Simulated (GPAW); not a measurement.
# In chain with one Zn atom in line: one junction, four ways to compute it

The conductance of an In chain with one Zn atom in line at zero bias, for electrons of each energy, on one geometry (GPAW), by PBE and DZP basis; PBE and SZP basis; PBE and SZ basis; RPBE and DZP basis. SZ, SZP and DZP are atomic-orbital bases of growing size. The atoms stand where they were built, without relaxation. Spin–orbit coupling is left out. Both spins are treated alike.

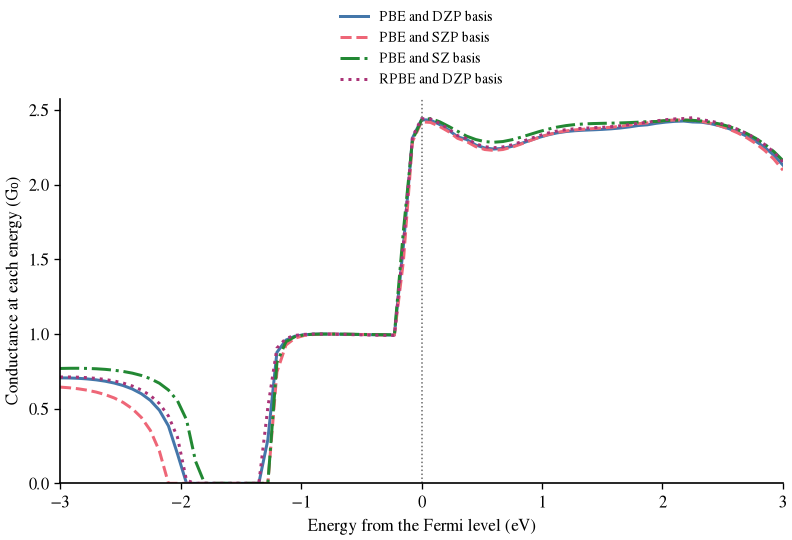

| run | conductance at the Fermi level (G₀ = 2e²/h) |
| --- | --- |
| PBE and DZP basis | 2.43 |
| PBE and SZP basis | 2.42 |
| PBE and SZ basis | 2.43 |
| RPBE and DZP basis | 2.44 |

At the Fermi level the conductances lie within 1 % of each other. The largest difference from the first one anywhere in the window is 0.43 G₀.

Measured cost of this study's runs, whether or not they are used above (GPAW, transmission, ZnIn10, 11 atoms, k-mesh 1×1×3, transverse mesh 1×1), all on 1 thread of Arm Neoverse V2, shared host:

| level | basis | wall time |
| --- | --- | --- |
| PBE, LCAO | dzp | 40 s |
| PBE, LCAO | szp(dzp) | 32 s |
| PBE, LCAO | sz(dzp) | 21 s |
| RPBE, LCAO | dzp | 40 s |
